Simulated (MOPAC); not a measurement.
# CH4ClGe: geometry relaxation

- system: CH4ClGe, multiplicity 2
- method: PM6-DH+, unrestricted, dispersion DH+ (MOPAC 23.2.5)

The geometry comes from this level: PBE0-D4/def2-TZVP.

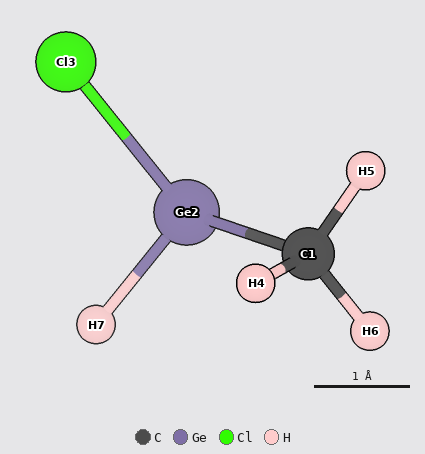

*The structure as given in the input (ball-and-stick view, seen at a tilt; atoms are numbered from 1 in the order of the input). Sticks mark near contacts.*

Bond lengths as drawn: Cl–Ge 2.17 Å, C–Ge 1.96 Å, C–H 1.09 Å and Ge–H 1.55 Å.

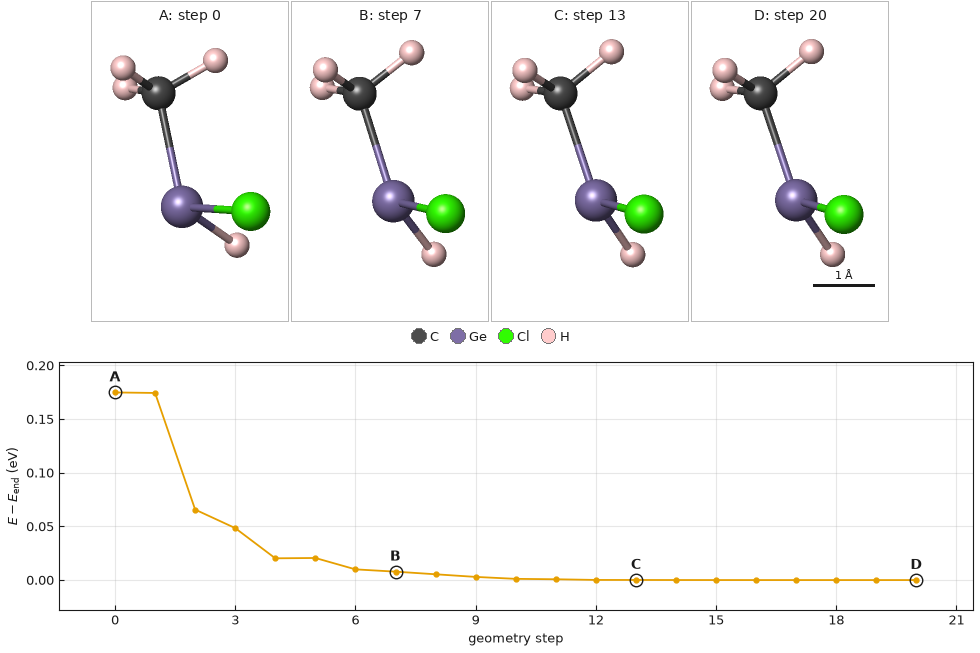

*Frames of the relaxation (ball-and-stick view, seen at an oblique angle) above the curves, on which the letters mark them (steps are counted from 0).*

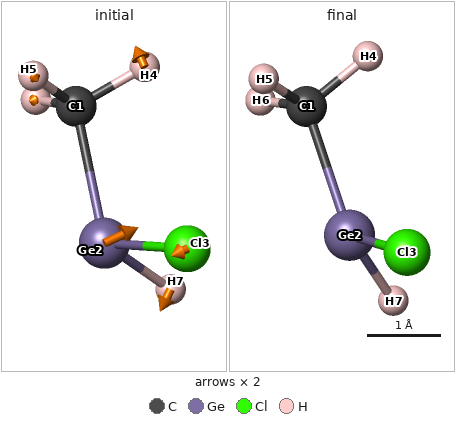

*Before (left) and after (right) the relaxation, at one scale (ball-and-stick view, seen at an oblique angle). The orange arrows give the displacements, magnified 2 times.*

The atom that moves furthest after the best rigid fit is Ge2 (0.27 Å). By element the largest moves are Ge 0.27 Å, H 0.17 Å, Cl 0.13 Å, C 0.03 Å. Among the contacts that change: Ge2–H7 1.553 → 1.484 Å, C1–Ge2 1.957 → 1.892 Å, Ge2–Cl3 2.169 → 2.120 Å, C1–H4 1.092 → 1.100 Å. Among the angles that change: C1–Ge2–H7 112.6° → 126.1°, Cl3–Ge2–H7 105.6° → 114.3°, C1–Ge2–Cl3 107.0° → 111.4°. Over 20 geometry steps the energy falls by 0.175 eV. (Atoms are counted from 1 in the order of the input.)

These pictures come from the run below.

The input (job.mop)
```
pm6-dh+ charge=0 lbfgs gnorm=0.05 doublet uhf cycles=300 aux(precision=9) threads=1
CH4ClGe

C     0.000000  0    0.000000  0    0.000000  0   0   0   0
Ge    1.956579  1    0.000000  0    0.000000  0   1   0   0
Cl    2.168602  1  107.042780  1    0.000000  0   2   1   0
H     1.092174  1  108.642930  1   58.843210  1   1   2   3
H     1.089181  1  109.350540  1  120.043570  1   1   4   2
H     1.090806  1  109.569800  1 -120.058200  1   1   5   4
H     1.552580  1  112.611330  1 -176.429920  1   2   1   5
```

Run as:
```bash
mopac job.mop
```

Output
```
MOPAC v23.2.5
PM6-DH+ CALCULATION RESULTS

 *  PM6-DH+    - CORRECT DISPERSION AND HYDROGEN BOND TERMS USING PM6-DH+
 *  DOUBLET    - SPIN STATE DEFINED AS A DOUBLET
 *  UHF        - UNRESTRICTED HARTREE-FOCK CALCULATION
 *
 *
 *
 *                 CHARGE ON SYSTEM = 0
 *
 *
 *
 *  LBFGS      - USE THE LBFGS GEOMETRY OPTIMIZER
 *  THREADS=1  - MULTI-THREADING NOT USED
 *  CYCLES=    - DO A MAXIMUM OF 300 STEPS
 *  GNORM      - EXIT WHEN GRADIENT NORM DROPS BELOW 0.050
 *  AUX        - OUTPUT AUXILIARY INFORMATION
pm6-dh+ charge=0 lbfgs gnorm=0.05 doublet uhf cycles=300 aux(precision=9) threads=1
 CH4ClGe

  ATOM    CHEMICAL      BOND LENGTH      BOND ANGLE     TWIST ANGLE
 NUMBER    SYMBOL       (ANGSTROMS)      (DEGREES)       (DEGREES)
   (I)                     NA:I           NB:NA:I       NC:NB:NA:I       NA    NB    NC
     1       C          0.00000000       0.0000000       0.0000000        0     0     0
     2      Ge          1.95657900  *    0.0000000       0.0000000        1     0     0
     3      Cl          2.16860200  *  107.0427800  *    0.0000000        2     1     0
     4       H          1.09217400  *  108.6429300  *   58.8432100  *     1     2     3
     5       H          1.08918100  *  109.3505400  *  120.0435700  *     1     4     2
     6       H          1.09080600  *  109.5698000  * -120.0582000  *     1     5     4
     7       H          1.55258000  *  112.6113300  * -176.4299200  *     2     1     5

          CARTESIAN COORDINATES

    NO.       ATOM           X           Y           Z

     1         C          0.0000      0.0000      0.0000
     2        Ge          1.9566      0.0000      0.0000
     3        Cl          2.5922      2.0734      0.0000
     4         H         -0.3491      0.5354     -0.8856
     5         H         -0.3721      0.4992      0.8936
     6         H         -0.3686     -1.0263     -0.0255
     7         H          2.5535     -0.6197     -1.2923

 "Third-Generation Hydrogen-Bonding Corrections for Semiempirical QM Methods and Force Fields"

           Empirical Formula: C H4 Ge Cl  =     7 atoms

      MOLECULAR POINT GROUP   :   C1

 DOUBLET STATE CALCULATION

          UHF CALCULATION, NO. OF ALPHA ELECTRONS =   10
                           NO. OF BETA  ELECTRONS =    9

          Geometry optimization using L-BFGS

          *********************************************
          *                                           *
          *                 WARNING                   *
          *                                           *
          *********************************************

          Dispersion parameters missing for Germanium

          *********************************************
          *                                           *
          *              END OF WARNING               *
          *                                           *
          *********************************************

 CYCLE:     1 TIME:   0.004 TIME LEFT:  2.00D  GRAD.:    33.225 HEAT: -4.256369
 CYCLE:     2 TIME:   0.004 TIME LEFT:  2.00D  GRAD.:    33.134 HEAT: -4.267392
 CYCLE:     3 TIME:   0.004 TIME LEFT:  2.00D  GRAD.:    14.446 HEAT: -6.773827
 CYCLE:     4 TIME:   0.000 TIME LEFT:  2.00D  GRAD.:     9.781 HEAT: -7.171432
 CYCLE:     5 TIME:   0.004 TIME LEFT:  2.00D  GRAD.:     8.849 HEAT: -7.820889
 CYCLE:     6 TIME:   0.004 TIME LEFT:  2.00D  GRAD.:    18.318 HEAT: -7.813888
 CYCLE:     7 TIME:   0.000 TIME LEFT:  2.00D  GRAD.:     5.267 HEAT: -8.058312
 CYCLE:     8 TIME:   0.004 TIME LEFT:  2.00D  GRAD.:     3.325 HEAT: -8.107502
 CYCLE:     9 TIME:   0.004 TIME LEFT:  2.00D  GRAD.:     3.846 HEAT: -8.163933
 CYCLE:    10 TIME:   0.000 TIME LEFT:  2.00D  GRAD.:     3.477 HEAT: -8.220402
 CYCLE:    11 TIME:   0.004 TIME LEFT:  2.00D  GRAD.:     4.022 HEAT: -8.262247
 CYCLE:    12 TIME:   0.004 TIME LEFT:  2.00D  GRAD.:     3.104 HEAT: -8.271142
 CYCLE:    13 TIME:   0.004 TIME LEFT:  2.00D  GRAD.:     0.550 HEAT: -8.285575
 CYCLE:    14 TIME:   0.000 TIME LEFT:  2.00D  GRAD.:     0.424 HEAT: -8.286436
 CYCLE:    15 TIME:   0.004 TIME LEFT:  2.00D  GRAD.:     0.545 HEAT: -8.287494
 CYCLE:    16 TIME:   0.004 TIME LEFT:  2.00D  GRAD.:     0.479 HEAT: -8.287894
 CYCLE:    17 TIME:   0.000 TIME LEFT:  2.00D  GRAD.:     0.141 HEAT: -8.288187
 CYCLE:    18 TIME:   0.004 TIME LEFT:  2.00D  GRAD.:     0.090 HEAT: -8.288250
 CYCLE:    19 TIME:   0.004 TIME LEFT:  2.00D  GRAD.:     0.079 HEAT: -8.288286
 CYCLE:    20 TIME:   0.000 TIME LEFT:  2.00D  GRAD.:     0.124 HEAT: -8.288287
 CYCLE:    21 TIME:   0.004 TIME LEFT:  2.00D  GRAD.:     0.031 HEAT: -8.288307

 -------------------------------------------------------------------------------
 pm6-dh+ charge=0 lbfgs gnorm=0.05 doublet uhf cycles=300 aux(precision=9) threads=1
 CH4ClGe

     HERBERTS TEST WAS SATISFIED IN BFGS
     SCF FIELD WAS ACHIEVED

                              PM6-DH+ CALCULATION

          FINAL HEAT OF FORMATION =         -8.28831 KCAL/MOL =     -34.67828 KJ/MOL

          COSMO AREA              =        112.97 SQUARE ANGSTROMS
          COSMO VOLUME            =        102.21 CUBIC ANGSTROMS

          GRADIENT NORM           =          0.03129          =       0.01183 PER ATOM
          IONIZATION POTENTIAL    =          7.515917 EV
          ALPHA SOMO LUMO (EV)    =         -7.516 -0.613
          BETA  SOMO LUMO (EV)    =        -10.784 -1.524
          NO. OF ALPHA ELECTRONS  =         10
          NO. OF BETA  ELECTRONS  =          9
          MOLECULAR WEIGHT        =        124.0856         POINT GROUP:  C1

          MOLECULAR DIMENSIONS (Angstroms)

            Atom       Atom       Distance
            H     6   Cl     3     4.27912
            H     7    H     5     3.68280
            H     4   Ge     2     1.64286

          SCF CALCULATIONS        =         22

          WALL-CLOCK TIME         =      0.070 SECONDS
          COMPUTATION TIME        =      0.072 SECONDS

  ATOM    CHEMICAL      BOND LENGTH      BOND ANGLE     TWIST ANGLE
 NUMBER    SYMBOL       (ANGSTROMS)      (DEGREES)       (DEGREES)
   (I)                     NA:I           NB:NA:I       NC:NB:NA:I       NA    NB    NC
     1       C          0.00000000       0.0000000       0.0000000        0     0     0
     2      Ge          1.89172748  *    0.0000000       0.0000000        1     0     0
     3      Cl          2.12033543  *  111.3845988  *    0.0000000        2     1     0
     4       H          1.10045583  *  111.5850409  *   73.7126652  *     1     2     3
     5       H          1.10016896  *  106.4665281  *  122.3435527  *     1     4     2
     6       H          1.09864515  *  106.8761920  * -114.6324777  *     1     5     4
     7       H          1.48404109  *  126.0787633  *  168.3266875  *     2     1     5

                             CARTESIAN COORDINATES

   1    C        0.000000000     0.000000000     0.000000000
   2   Ge        1.891727481     0.000000000     0.000000000
   3   Cl        2.664857970     1.974358521     0.000000000
   4    H       -0.404837659     0.286984553    -0.982216562
   5    H       -0.410137646     0.716026585     0.727643308
   6    H       -0.415493052    -0.985091932     0.252943827
   7    H        2.765674583    -0.996837588    -0.667015182

           Empirical Formula: C H4 Ge Cl  =     7 atoms

      MOLECULAR POINT GROUP   :   C1

          ALPHA EIGENVALUES
 -26.17849 -25.01617 -17.99792 -14.65690 -14.30028 -12.76394 -12.65455 -11.69349
 -10.82951  -7.51592  -0.61275   1.43491   2.54414   5.31795   5.37319   6.41221
  89.81019  89.85359  89.91075  90.36982  90.37166

           BETA EIGENVALUES
 -25.95667 -24.97494 -17.82227 -14.60402 -14.15946 -12.67757 -12.56344 -11.38573
 -10.78379  -1.52439  -0.35882   1.57899   2.67256   5.34190   5.38412   6.42329
  89.82149  89.90623  89.92722  90.44297  90.44380

              NET ATOMIC CHARGES AND DIPOLE CONTRIBUTIONS

  ATOM NO.   TYPE          CHARGE      No. of ELECS.   s-Pop       p-Pop       d-Pop
    1          C          -0.601795        4.6018     1.08422     3.51757
    2         Ge           0.187164        3.8128     1.23045     2.58238
    3         Cl          -0.233549        7.2335     1.99571     5.23485     0.00299
    4          H           0.184170        0.8158     0.81583
    5          H           0.188751        0.8112     0.81125
    6          H           0.181001        0.8190     0.81900
    7          H           0.094258        0.9057     0.90574
 DIPOLE           X         Y         Z       TOTAL
 POINT-CHG.    -1.128    -2.620    -0.291     2.867
 HYBRID        -0.191     0.631    -0.473     0.812
 SUM           -1.319    -1.988    -0.764     2.505

          ATOMIC ORBITAL ELECTRON POPULATIONS

     Atom    s        px        py        pz      x^2-y^2     xz        z^2       yz        xy
    1  C   1.08422   1.10966   1.20364   1.20428
    2 Ge   1.23045   0.82603   0.73618   1.02018
    3 Cl   1.99571   1.88954   1.40492   1.94038   0.00112   0.00005   0.00060   0.00024   0.00098
    4  H   0.81583
    5  H   0.81125
    6  H   0.81900
    7  H   0.90574

                    (SZ)    =    0.500000
                    (S**2)  =    0.751321

          ATOMIC ORBITAL SPIN POPULATIONS

    Atom   Total    s     px     py     pz   x^2-y^2  xz     z^2    yz     xy
         Atomic
    1  C -0.0047 -0.002 -0.007 -0.001  0.005
    2 Ge  0.9373  0.056  0.046  0.041  0.794
    3 Cl  0.0497  0.000 -0.003 -0.005  0.056  0.000  0.000  0.000  0.000  0.000
    4  H  0.0169  0.017
    5  H  0.0021  0.002
    6  H  0.0008  0.001
    7  H -0.0020 -0.002

 *                    *
 * JOB ENDED NORMALLY *
 *                    *

 TOTAL JOB TIME:             0.07 SECONDS

 == MOPAC DONE ==
```

Trajectory as extended XYZ (Å, eV, eV/Å), 21 frames, from step=0 to step=20
```
7
Properties=species:S:1:pos:R:3 step=0 energy=-0.18457
C     0.0000    0.0000    0.0000
Ge    1.9566    0.0000    0.0000
Cl    2.5922    2.0734    0.0000
H    -0.3491    0.5354   -0.8856
H    -0.3721    0.4992    0.8936
H    -0.3686   -1.0263   -0.0255
H     2.5535   -0.6197   -1.2923
7
Properties=species:S:1:pos:R:3 step=1 energy=-0.18505
C     0.0000    0.0000    0.0000
Ge    1.9564    0.0000    0.0000
Cl    2.5920    2.0733    0.0000
H    -0.3491    0.5354   -0.8857
H    -0.3722    0.4994    0.8936
H    -0.3687   -1.0263   -0.0253
H     2.5534   -0.6200   -1.2919
7
Properties=species:S:1:pos:R:3 step=2 energy=-0.29374
C     0.0000    0.0000    0.0000
Ge    1.8995    0.0000    0.0000
Cl    2.5554    2.0338    0.0000
H    -0.3314    0.4987   -0.9256
H    -0.3992    0.6067    0.8256
H    -0.4266   -1.0053    0.0699
H     2.5436   -0.7714   -1.0807
7
Properties=species:S:1:pos:R:3 step=3 energy=-0.31098
C     0.0000    0.0000    0.0000
Ge    1.9007    0.0000    0.0000
Cl    2.5727    2.0229    0.0000
H    -0.3349    0.4841   -0.9331
H    -0.4049    0.6297    0.8096
H    -0.4343   -1.0004    0.0923
H     2.5836   -0.8121   -1.0385
7
Properties=species:S:1:pos:R:3 step=4 energy=-0.33915
C     0.0000    0.0000    0.0000
Ge    1.8980    0.0000    0.0000
Cl    2.6377    1.9893    0.0000
H    -0.3614    0.4202   -0.9516
H    -0.4117    0.6900    0.7434
H    -0.4457   -0.9780    0.1709
H     2.7154   -0.9083   -0.8582
7
Properties=species:S:1:pos:R:3 step=5 energy=-0.33884
C     0.0000    0.0000    0.0000
Ge    1.8967    0.0000    0.0000
Cl    2.6676    1.9861    0.0000
H    -0.4009    0.3821   -0.9636
H    -0.4167    0.7179    0.7575
H    -0.4331   -1.0011    0.1984
H     2.7783   -0.9141   -0.7789
7
Properties=species:S:1:pos:R:3 step=6 energy=-0.34944
C     0.0000    0.0000    0.0000
Ge    1.8935    0.0000    0.0000
Cl    2.6543    1.9889    0.0000
H    -0.3935    0.3859   -0.9559
H    -0.4093    0.7020    0.7508
H    -0.4300   -0.9915    0.1903
H     2.7599   -0.9123   -0.7985
7
Properties=species:S:1:pos:R:3 step=7 energy=-0.35158
C     0.0000    0.0000    0.0000
Ge    1.8918    0.0000    0.0000
Cl    2.6510    1.9900    0.0000
H    -0.3993    0.3771   -0.9549
H    -0.4046    0.6984    0.7497
H    -0.4252   -0.9911    0.1929
H     2.7623   -0.9130   -0.7889
7
Properties=species:S:1:pos:R:3 step=8 energy=-0.35402
C     0.0000    0.0000    0.0000
Ge    1.8904    0.0000    0.0000
Cl    2.6431    1.9930    0.0000
H    -0.4105    0.3583   -0.9555
H    -0.3976    0.6954    0.7516
H    -0.4177   -0.9928    0.1992
H     2.7673   -0.9182   -0.7694
7
Properties=species:S:1:pos:R:3 step=9 energy=-0.35647
C     0.0000    0.0000    0.0000
Ge    1.8912    0.0000    0.0000
Cl    2.6308    1.9944    0.0000
H    -0.4156    0.3352   -0.9611
H    -0.3951    0.6986    0.7492
H    -0.4167   -0.9915    0.2114
H     2.7698   -0.9367   -0.7417
7
Properties=species:S:1:pos:R:3 step=10 energy=-0.35829
C     0.0000    0.0000    0.0000
Ge    1.8862    0.0000    0.0000
Cl    2.6321    1.9944    0.0000
H    -0.4075    0.2993   -0.9768
H    -0.4080    0.7066    0.7357
H    -0.4168   -0.9887    0.2376
H     2.7637   -0.9794   -0.6929
7
Properties=species:S:1:pos:R:3 step=11 energy=-0.35867
C     0.0000    0.0000    0.0000
Ge    1.8966    0.0000    0.0000
Cl    2.6508    1.9788    0.0000
H    -0.4027    0.2818   -0.9853
H    -0.4157    0.7117    0.7277
H    -0.4171   -0.9828    0.2521
H     2.7714   -0.9943   -0.6629
7
Properties=species:S:1:pos:R:3 step=12 energy=-0.35930
C     0.0000    0.0000    0.0000
Ge    1.8916    0.0000    0.0000
Cl    2.6491    1.9812    0.0000
H    -0.4049    0.2892   -0.9814
H    -0.4131    0.7120    0.7298
H    -0.4175   -0.9857    0.2484
H     2.7709   -0.9881   -0.6724
7
Properties=species:S:1:pos:R:3 step=13 energy=-0.35933
C     0.0000    0.0000    0.0000
Ge    1.8914    0.0000    0.0000
Cl    2.6514    1.9807    0.0000
H    -0.4050    0.2920   -0.9810
H    -0.4123    0.7115    0.7309
H    -0.4171   -0.9859    0.2470
H     2.7694   -0.9868   -0.6768
7
Properties=species:S:1:pos:R:3 step=14 energy=-0.35938
C     0.0000    0.0000    0.0000
Ge    1.8917    0.0000    0.0000
Cl    2.6605    1.9769    0.0000
H    -0.4042    0.2928   -0.9801
H    -0.4107    0.7123    0.7314
H    -0.4166   -0.9865    0.2481
H     2.7660   -0.9889   -0.6790
7
Properties=species:S:1:pos:R:3 step=15 energy=-0.35940
C     0.0000    0.0000    0.0000
Ge    1.8915    0.0000    0.0000
Cl    2.6658    1.9741    0.0000
H    -0.4047    0.2896   -0.9822
H    -0.4102    0.7140    0.7299
H    -0.4155   -0.9851    0.2515
H     2.7641   -0.9940   -0.6736
7
Properties=species:S:1:pos:R:3 step=16 energy=-0.35941
C     0.0000    0.0000    0.0000
Ge    1.8917    0.0000    0.0000
Cl    2.6647    1.9747    0.0000
H    -0.4047    0.2887   -0.9818
H    -0.4103    0.7142    0.7294
H    -0.4157   -0.9852    0.2517
H     2.7650   -0.9942   -0.6719
7
Properties=species:S:1:pos:R:3 step=17 energy=-0.35941
C     0.0000    0.0000    0.0000
Ge    1.8917    0.0000    0.0000
Cl    2.6642    1.9749    0.0000
H    -0.4048    0.2879   -0.9819
H    -0.4103    0.7147    0.7289
H    -0.4157   -0.9852    0.2522
H     2.7654   -0.9949   -0.6702
7
Properties=species:S:1:pos:R:3 step=18 energy=-0.35941
C     0.0000    0.0000    0.0000
Ge    1.8918    0.0000    0.0000
Cl    2.6646    1.9746    0.0000
H    -0.4049    0.2870   -0.9821
H    -0.4103    0.7155    0.7281
H    -0.4156   -0.9851    0.2528
H     2.7656   -0.9962   -0.6680
7
Properties=species:S:1:pos:R:3 step=19 energy=-0.35941
C     0.0000    0.0000    0.0000
Ge    1.8916    0.0000    0.0000
Cl    2.6647    1.9743    0.0000
H    -0.4048    0.2868   -0.9822
H    -0.4103    0.7161    0.7277
H    -0.4155   -0.9850    0.2530
H     2.7655   -0.9969   -0.6668
7
Properties=species:S:1:pos:R:3 step=20 energy=-0.35941
C     0.0000    0.0000    0.0000
Ge    1.8917    0.0000    0.0000
Cl    2.6649    1.9744    0.0000
H    -0.4048    0.2870   -0.9822
H    -0.4101    0.7160    0.7276
H    -0.4155   -0.9851    0.2529
H     2.7657   -0.9968   -0.6670
```

Key numbers

- outcome: converged
- heat of formation: −8.29 kcal/mol
- basis functions: 21
- ⟨S²⟩: 0.751
- dipole moment: 2.51 D
- hardware: 1 thread of Arm Neoverse N1, 98 GiB of memory available, shared host
- peak memory: 0.11 GiB

Remarks

MOPAC's energies along a path are heats of formation.
